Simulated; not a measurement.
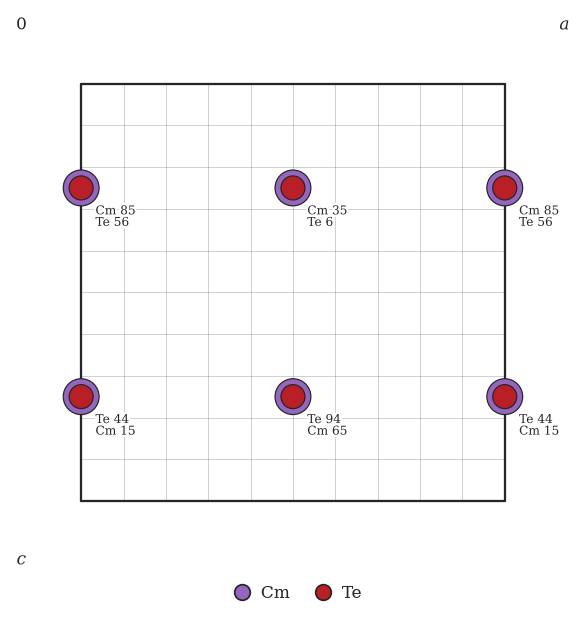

Plan of a unit cell projected along b (c down the page, a across); the numbers are heights in hundredths of b, and atoms on the cell's edges are repeated. The grid marks tenths of c and a. Source: the input geometry of an electronic-structure calculation (not necessarily at equilibrium); the starting structure was generated, so it need not be a known form of this composition. All values are computed from the atomic coordinates in the standard setting (tolerance 0.002 Å).

a = 4.432 Å, b = 11.711 Å, c = 4.367 Å, α = 90.00°, β = 90.00°, γ = 90.00°.

What does the cell contain?

Answer. 4 Cm, 4 Te: CmTe, Z = 4.

Which space group?

Answer. Cmcm (No. 63), C-centred orthorhombic.

Give the independent sites, coordinates to two places.

Answer.
```
atom  site  symmetry     x     y     z
  Cm    4c       m2m  0.00  0.15  0.75
  Te    4c       m2m  0.00  0.44  0.75
```

Timing: the PBEsol single point behind this (4 atoms in its input) took 26 s of wall time on 4 threads (processor not recorded). The program was a development build.
